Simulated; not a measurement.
System: C$_{2}$H$_{2}$AlF (charge +1, doublet).

Input file:

```
crystal:
  periodic: [false, false, false]
  atoms:
    - {symbol: C, position_ang: [-1.645289, -0.440168, 0.346286]}
    - {symbol: C, position_ang: [-0.665851, -0.118837, 1.003703]}
    - {symbol: Al, position_ang: [-0.667216, 0.108713, -1.550675]}
    - {symbol: F, position_ang: [0.867293, 0.686490, -1.353234]}
    - {symbol: H, position_ang: [-2.642621, -0.812594, 0.183357]}
    - {symbol: H, position_ang: [0.244736, 0.191895, 1.480722]}
basis:
  gaussian:
    orbitals: def2-TZVPD
total_charge: 1
magnetization:
  spin_polarized: true
  initial_magnetization: 1
hamiltonian:
  xc: {name: PBE0}
output: {forces: true, orbitals: {seedname: orbitals}}
```

Command:

```sh
dft run input.yaml --threads 2 --pin off --max-ram 4350MiB --events-out events.jsonl --progress --plain --runs-dir runs
```

Geometry: B3LYP-D3(BJ)/6-311G**.

All numbers below come from isolated molecule in a Gaussian basis; Kohn-Sham density functional theory, functional PBE0.

Q: What can the converged electron density, electron localisation function and spin density tell about the bonding?

A: C–C (1.22 Å): ρ is about 2.8 e/Å³ halfway; the ELF peaks at about 0.85 between the atoms (a short, multiple covalent bond).
Al–F (1.65 Å): ρ at the midpoint is about 0.92 e/Å³; the ELF peaks at about 0.85 in the valence shell of F, 0.6 Å from its nucleus, and is about 0.30 at the midpoint.
C–Al (2.20 Å): ρ at the midpoint is about 0.39 e/Å³; the ELF peaks at about 0.80 in the valence shell of C, 0.9 Å from its nucleus, and is about 0.75 at the midpoint.
C–H (1.07 Å): ρ is about 2.2 e/Å³ halfway; the ELF climbs to about 1 towards the hydrogen, as it does in any bond to H (a covalent bond by its length).
The unpaired spin (1 electron) lies mostly on Al3 (about 0.8) and C2 (about 0.2), in electrons by Hirshfeld's partition.

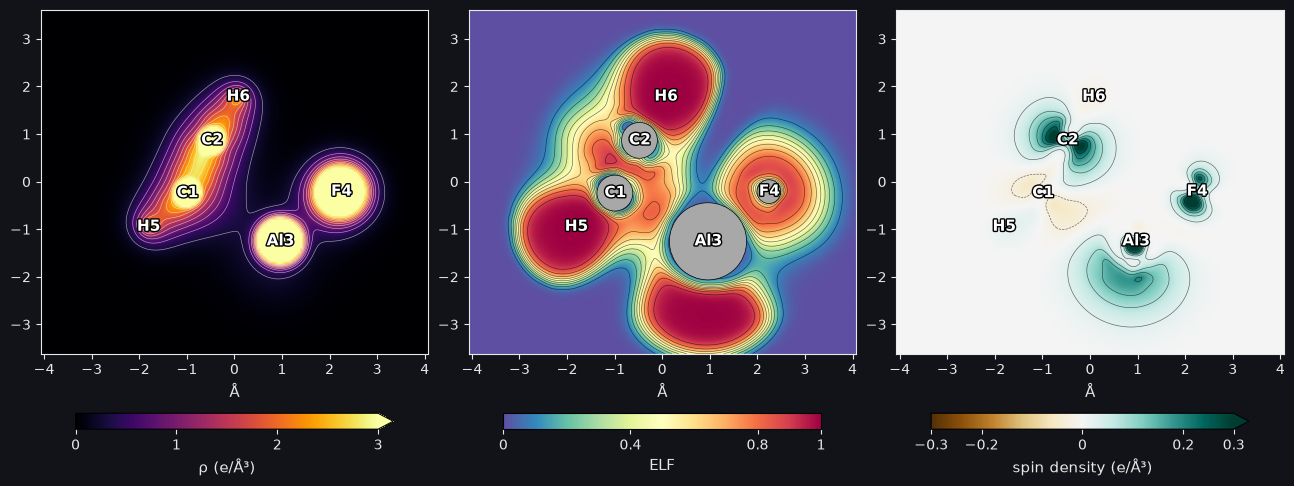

Computed electron density, electron localisation function and spin density on the molecular plane, in this order. Grey discs cover the atomic cores in the ELF map. 

Run time: the run behind this (6 atoms in its input) needed 4.8 s (wall time) on 2 threads of Intel Xeon Platinum 8375C (Ice Lake). The host was shared, so the time is rough. The program was a development build.
